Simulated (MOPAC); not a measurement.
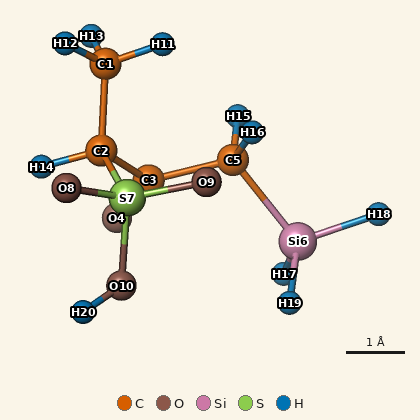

Fig. 1: The structure as given in the input (ball-and-stick view, seen at a tilt; atoms are numbered from 1 in the order of the input).

## C₄H₁₀O₄SSi: energy and gradient calculation (part 1 of 2)

- system: C₄H₁₀O₄SSi, SMILES CC(C(=O)C[SiH3])S(=O)(=O)O
- method: PM6-DH2X, closed shell, dispersion DH2X, COSMO solvent dichloromethane (MOPAC 23.2.5)

The geometry: force field.

**The program's output**
```
MOPAC v23.2.5
PM6-DH2X CALCULATION RESULTS

 *  PM6-DH2X   - CORRECT DISPERSION, HALOGEN AND HYDROGEN BOND TERMS USING PM6-DH2X
 *  EPS=8.93   - USE COSMO IMPLICIT SOLVATION MODEL
 *  1SCF       - DO 1 SCF AND THEN STOP
 *  THREADS=1  - MULTI-THREADING NOT USED
 *  AUX        - OUTPUT AUXILIARY INFORMATION
 *  GRADIENTS  - ALL GRADIENTS TO BE PRINTED
 *  MULLIK     - THE MULLIKEN ANALYSIS TO BE PERFORMED
PM6-DH2X 1SCF GRADIENTS MULLIK EPS=8.93 AUX(PRECISION=9) THREADS=1 SYMMETRY
 C4H10O4SSi charge 0
 CC(C(=O)C[SiH3])S(=O)(=O)O
  ATOM    CHEMICAL      BOND LENGTH      BOND ANGLE     TWIST ANGLE
 NUMBER    SYMBOL       (ANGSTROMS)      (DEGREES)       (DEGREES)
   (I)                     NA:I           NB:NA:I       NC:NB:NA:I       NA    NB    NC
     1       C          0.00000000       0.0000000       0.0000000        0     0     0
     2       C          1.52005600  *    0.0000000       0.0000000        1     0     0
     3       C          1.51044000  *  112.5335500  *    0.0000000        2     1     0
     4       O          1.23589300  *  119.2801700  * -121.5558300  *     3     2     1
     5       C          1.51456100  *  120.4775200  * -175.7840200  *     3     4     2
     6      Si          1.85375300  *  115.1550100  *  -51.1410400  *     5     3     4
     7       S          1.78028000  *  110.5448400  *  112.5200900  *     2     3     4
     8       O          1.44589500  *  109.2424500  * -161.0789700  *     7     2     3
     9       O          1.44398300  *  121.9475400  *  130.6368500  *     7     8     2
    10       O          1.61221000  *  107.9706600  * -122.1318300  *     7     9     8
    11       H          1.09472900  *  112.1030300  *  -67.6053800  *     1     2     3
    12       H          1.09514400  *  107.1897700  *  121.5986100  *     1    11     2
    13       H          1.09507400  *  107.7145100  *  116.1635200  *     1    11    12
    14       H          1.09732900  *  107.6082000  *   -2.2758300  *     2     3     4
    15       H          1.09620600  *  106.7584300  *   71.6111000  *     5     3     4
    16       H          1.09185200  *  105.7939600  * -117.2044600  *     5    15     3
    17       H          1.48449300  *  111.6597300  * -170.3940000  *     6     5    16
    18       H          1.48579900  *  107.1667400  * -119.6118100  *     6    17     5
    19       H          1.48396800  *  109.5049600  * -117.0226200  *     6    17    18
    20       H          0.98240500  *  108.6898400  *  124.7587600  *    10     7     9

          CARTESIAN COORDINATES

    NO.       ATOM           X           Y           Z

     1         C          0.0000      0.0000      0.0000
     2         C          1.5201      0.0000      0.0000
     3         C          2.0989      1.3951      0.0000
     4         O          2.8516      1.7372     -0.9186
     5         C          1.6829      2.3903      1.0633
     6        Si          3.0753      3.3145      1.8654
     7         S          2.1840     -0.9519      1.3500
     8         O          1.9839     -2.3591      1.0846
     9         O          1.8202     -0.3531      2.6126
    10         O          3.7565     -0.6896      1.1099
    11         H         -0.4119      0.3864      0.9378
    12         H         -0.3861     -1.0167     -0.1285
    13         H         -0.3902      0.6184     -0.8152
    14         H          1.8653     -0.5026     -0.9123
    15         H          0.9875      3.0905      0.5860
    16         H          1.1086      1.8864      1.8432
    17         H          3.7657      4.2089      0.9026
    18         H          2.5330      4.1729      2.9502
    19         H          4.0586      2.3792      2.4658
    20         H          4.2003     -1.5530      0.9589

           Empirical Formula: C4 H10 O4 Si S  =    20 atoms

      MOLECULAR POINT GROUP   :   C1

      RHF CALCULATION, NO. OF DOUBLY OCCUPIED LEVELS = 30

          *********************************************
          *                                           *
          *                 WARNING                   *
          *                                           *
          *********************************************

          Dispersion parameters missing for Silicon

          *********************************************
          *                                           *
          *              END OF WARNING               *
          *                                           *
          *********************************************

 -------------------------------------------------------------------------------
 PM6-DH2X 1SCF GRADIENTS MULLIK EPS=8.93 AUX(PRECISION=9) THREADS=1 SYMMETRY
 C4H10O4SSi charge 0
 CC(C(=O)C[SiH3])S(=O)(=O)O

     1SCF WAS SPECIFIED, SO BFGS WAS NOT USED
     SCF FIELD WAS ACHIEVED

                              PM6-DH2X CALCULATION

          FINAL HEAT OF FORMATION =       -190.89206 KCAL/MOL =    -798.69239 KJ/MOL
          VAN DER WAALS AREA      =        192.36 SQUARE ANGSTROMS

          DIELECTRIC ENERGY       =         -0.84311 EV
          COSMO AREA              =        192.36 SQUARE ANGSTROMS
          COSMO VOLUME            =        210.45 CUBIC ANGSTROMS

          GRADIENT NORM           =         75.18848          =       16.81266 PER ATOM
          IONIZATION POTENTIAL    =         10.885916 EV
          HOMO LUMO ENERGIES (EV) =        -10.886 -0.518
          NO. OF FILLED LEVELS    =         30
          MOLECULAR WEIGHT        =        182.2661         POINT GROUP:  C1

          MOLECULAR DIMENSIONS (Angstroms)

            Atom       Atom       Distance
            H    18    O     8     6.81533
            H    20    H    13     5.23760
            O     9    O     4     3.98050

          SCF CALCULATIONS        =          2

          WALL-CLOCK TIME         =      0.047 SECONDS
          COMPUTATION TIME        =      0.046 SECONDS

          LARGEST ATOMIC GRADIENTS

          Atom     Label                     Cartesian Gradients           Cartesian Coordinates       |Gradient|
                                           X          Y          Z        X          Y          Z

            10       O                 -42.938      6.902     -2.155    3.75654   -0.68961    1.10987     43.543
             4       O                  27.872     -3.693      3.466    2.85161    1.73724   -0.91859     28.328
            14       H                 -23.246      1.455      5.620    1.86533   -0.50264   -0.91229     23.960
            20       H                 -14.758    -17.219      1.221    4.20026   -1.55300    0.95893     22.711
             5       C                  16.606    -11.781      6.130    1.68289    2.39026    1.06327     21.263
            16       H                 -19.481      3.489      3.813    1.10857    1.88635    1.84325     20.155
             6      Si                 -18.557     -3.984      2.259    3.07526    3.31450    1.86544     19.114
            15       H                 -16.910     -1.566      2.196    0.98754    3.09055    0.58603     17.124
             7       S                   4.320     -3.326    -11.854    2.18404   -0.95190    1.34997     13.047
             9       O                  -0.177      4.798      4.509    1.82019   -0.35314    2.61258      6.586

       FINAL  POINT  AND  DERIVATIVES

   PARAMETER     ATOM    TYPE            VALUE        GRADIENT
      1          2  C    BOND            1.520056     -2.513181  KCAL/ANGSTROM
      2          3  C    BOND            1.510440     -4.437423  KCAL/ANGSTROM
      3          3  C    ANGLE         112.533550      1.404800  KCAL/RADIAN
      4          4  O    BOND            1.235893     27.871590  KCAL/ANGSTROM
      5          4  O    ANGLE         119.280170     -3.692511  KCAL/RADIAN
      6          4  O    DIHEDRAL     -121.555830      3.465743  KCAL/RADIAN
      7          5  C    BOND            1.514561     16.605588  KCAL/ANGSTROM
      8          5  C    ANGLE         120.477520    -11.781290  KCAL/RADIAN
      9          5  C    DIHEDRAL     -175.784020      6.129609  KCAL/RADIAN
     10          6 Si    BOND            1.853753    -18.556835  KCAL/ANGSTROM
     11          6 Si    ANGLE         115.155010     -3.984303  KCAL/RADIAN
     12          6 Si    DIHEDRAL      -51.141040      2.259017  KCAL/RADIAN
     13          7  S    BOND            1.780280      4.319810  KCAL/ANGSTROM
     14          7  S    ANGLE         110.544840     -3.326315  KCAL/RADIAN
     15          7  S    DIHEDRAL      112.520090    -11.853522  KCAL/RADIAN
     16          8  O    BOND            1.445895     -4.418400  KCAL/ANGSTROM
     17          8  O    ANGLE         109.242450     -3.439487  KCAL/RADIAN
     18          8  O    DIHEDRAL     -161.078970     -2.099219  KCAL/RADIAN
     19          9  O    BOND            1.443983     -0.177117  KCAL/ANGSTROM
     20          9  O    ANGLE         121.947540      4.797995  KCAL/RADIAN
     21          9  O    DIHEDRAL      130.636850      4.508514  KCAL/RADIAN
     22         10  O    BOND            1.612210    -42.938137  KCAL/ANGSTROM
     23         10  O    ANGLE         107.970660      6.902089  KCAL/RADIAN
     24         10  O    DIHEDRAL     -122.131830     -2.154859  KCAL/RADIAN
     25         11  H    BOND            1.094729     -4.325805  KCAL/ANGSTROM
     26         11  H    ANGLE         112.103030     -0.893488  KCAL/RADIAN
     27         11  H    DIHEDRAL      -67.605380     -0.269148  KCAL/RADIAN
     28         12  H    BOND            1.095144     -4.250865  KCAL/ANGSTROM
     29         12  H    ANGLE         107.189770     -0.456310  KCAL/RADIAN
     30         12  H    DIHEDRAL      121.598610     -1.438541  KCAL/RADIAN
     31         13  H    BOND            1.095074     -3.478807  KCAL/ANGSTROM
     32         13  H    ANGLE         107.714510      0.056809  KCAL/RADIAN
     33         13  H    DIHEDRAL      116.163520      1.889132  KCAL/RADIAN
     34         14  H    BOND            1.097329    -23.245734  KCAL/ANGSTROM
     35         14  H    ANGLE         107.608200      1.455039  KCAL/RADIAN
     36         14  H    DIHEDRAL       -2.275830      5.619649  KCAL/RADIAN
     37         15  H    BOND            1.096206    -16.909891  KCAL/ANGSTROM
     38         15  H    ANGLE         106.758430     -1.565855  KCAL/RADIAN
     39         15  H    DIHEDRAL       71.611100      2.196078  KCAL/RADIAN
     40         16  H    BOND            1.091852    -19.481140  KCAL/ANGSTROM
     41         16  H    ANGLE         105.793960      3.488566  KCAL/RADIAN
     42         16  H    DIHEDRAL     -117.204460      3.813175  KCAL/RADIAN
     43         17  H    BOND            1.484493      1.391302  KCAL/ANGSTROM
     44         17  H    ANGLE         111.659730     -0.187497  KCAL/RADIAN
     45         17  H    DIHEDRAL     -170.394000      0.060587  KCAL/RADIAN
     46         18  H    BOND            1.485799      1.371731  KCAL/ANGSTROM
     47         18  H    ANGLE         107.166740     -2.178290  KCAL/RADIAN
     48         18  H    DIHEDRAL     -119.611810      0.294471  KCAL/RADIAN
     49         19  H    BOND            1.483968      1.071241  KCAL/ANGSTROM
     50         19  H    ANGLE         109.504960     -1.051862  KCAL/RADIAN
     51         19  H    DIHEDRAL     -117.022620      2.059111  KCAL/RADIAN
     52         20  H    BOND            0.982405    -14.757802  KCAL/ANGSTROM
     53         20  H    ANGLE         108.689840    -17.219027  KCAL/RADIAN
     54         20  H    DIHEDRAL      124.758760      1.220758  KCAL/RADIAN
```
